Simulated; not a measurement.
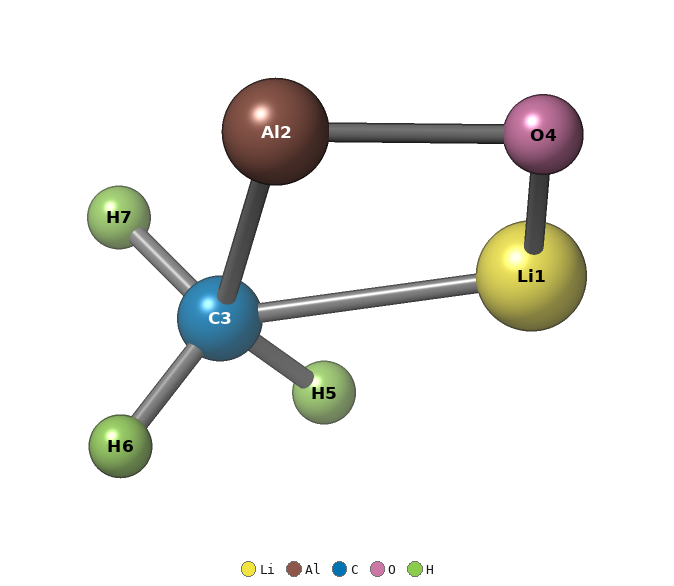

Distant atoms are faded towards the background colour. Charge −1, singlet. The computed structure is the end point of a PBE-D4/def2-SVPD optimisation. No frequency run is at hand to confirm it as a minimum.

**How is the 4-membered ring Li1–C3–Al2–O4 puckered?**

It is planar. The Cremer–Pople amplitude Q is 0.00 Å.

**Give the torsion angles round the ring, beginning with the bond from its second to its third atom.**

0°, 0°, 0°, 0°.

Run time: the calculation behind this (7 atoms in its input) took 31 s on 2 threads of Intel Xeon 6975P-C. The host was shared, and the program was a development build.
